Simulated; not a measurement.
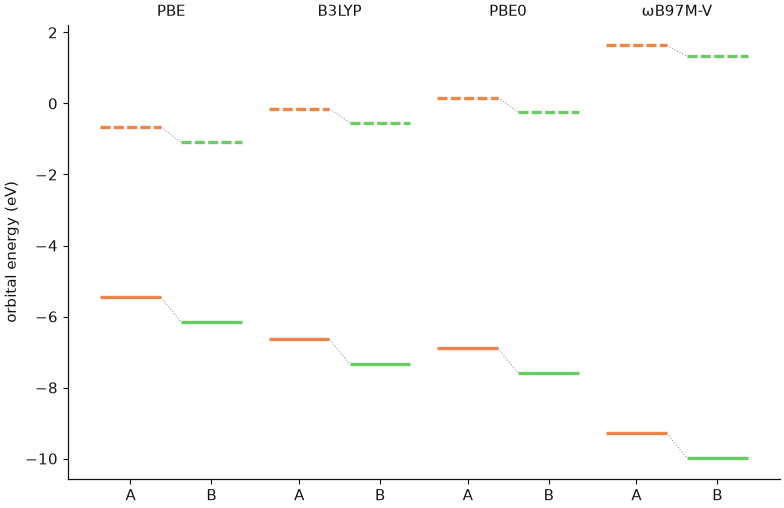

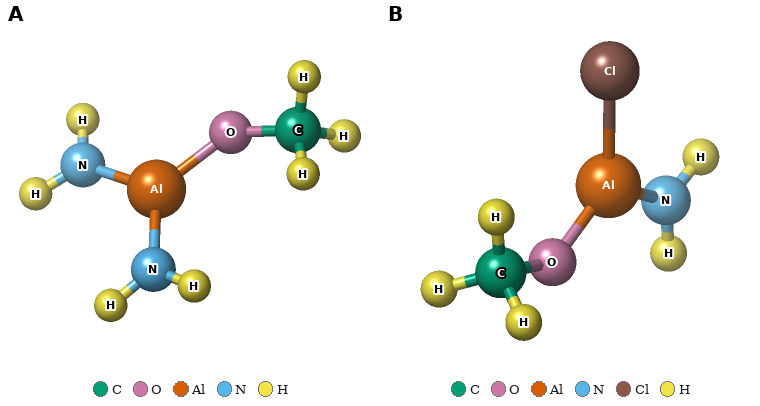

One change: A, CH₇AlN₂O (SMILES C[O][Al]([NH2])[NH2]), becomes B, CH₅AlClNO (SMILES C[O][Al]([NH2])[Cl]). NH₂ on Al is replaced by Cl. HOMO (solid) and LUMO (dashed) computed in def2-TZVPP at PBE0-D4/def2-TZVP geometries, both minima by their frequencies, gas phase. Empty levels above zero depend strongly on the basis.

> What does the change do to HOMO and LUMO?

PBE: the HOMO falls by 0.69 eV, the LUMO falls by 0.44 eV, and the separation goes from 4.80 to 5.06 eV. B3LYP: the HOMO falls by 0.70 eV, the LUMO falls by 0.39 eV, and the separation goes from 6.49 to 6.80 eV. PBE0: the HOMO falls by 0.70 eV, the LUMO falls by 0.41 eV, and the separation goes from 7.06 to 7.36 eV. ωB97M-V: the HOMO falls by 0.71 eV, the LUMO falls by 0.30 eV, and the separation goes from 10.92 to 11.32 eV.

> Do the functionals agree on the effect?

They agree on the direction for both levels; the HOMO shift lies between −0.71 and −0.69 eV and the LUMO shift between −0.44 and −0.30 eV, while the separations themselves differ by up to 6.3 eV between functionals.

Known limits of this run: one conformer of each flexible molecule.
